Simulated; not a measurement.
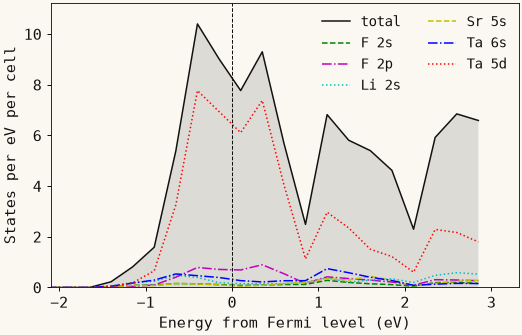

Write a caption that states what the plot shows.

Density of states of SrLi$_{2}$Ta$_{2}$F$_{7}$, space group P1, 12 atoms in the cell, a structure borrowed from another compound. DFT with r2SCAN, PAW plane waves, no spin polarisation, 5×5×2 k mesh. Energies are counted from the Fermi level. The partial curves are projected on Löwdin-orthogonalised atomic shells; they sum to less than the total at higher energies, where shells without a projector contribute.

It is a metal. The density of states at the Fermi level is about 8.4 per eV and cell (mean within 0.25 eV), or 0.7 per atom. By projected weight, the states within 0.3 eV of the Fermi level are Ta 5d (80 %).

The structure was built from a prototype or by substitution, so it need not be a known phase. The electron count is odd and the run has no spin polarisation, so a magnetic state may lie lower. The atoms aren't at rest in this cell (largest force 3.5 eV/Å), so the relaxed material can differ. The cell is at 9 GPa in this functional. Spin-orbit coupling is left out, which matters for Ta.

Time and hardware: the run behind this (12 atoms in its input) took 44 s on one thread (processor not recorded). The program was a development build.
